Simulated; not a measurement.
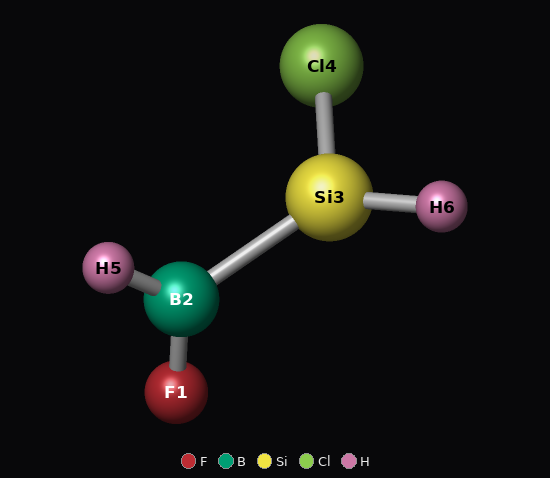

The species has charge +1 and is a spin singlet. The geometry was computed by an optimisation with PBE0-D4/def2-TZVP. No frequency run is at hand to confirm it as a minimum.

What is the geometry at Si3?

Answer. Si3 has 3 neighbours (B2 at 2.09, Cl4 at 1.97, H6 at 1.48 Å); the arrangement is trigonal planar.

Describe the coordination of atom 2.

Answer. B2 has 3 neighbours (F1 at 1.29, Si3 at 2.09, H5 at 1.19 Å); the arrangement is trigonal planar.

What is the dihedral angle F1–B2–Si3–Cl4?

Answer. 96° in size, that is about perpendicular.

Run time: the PBE0-D4/def2-TZVP run behind this (6 atoms in its input) took 81 s on 2 threads of Arm Neoverse N1. The host was shared, and the program was a development build.
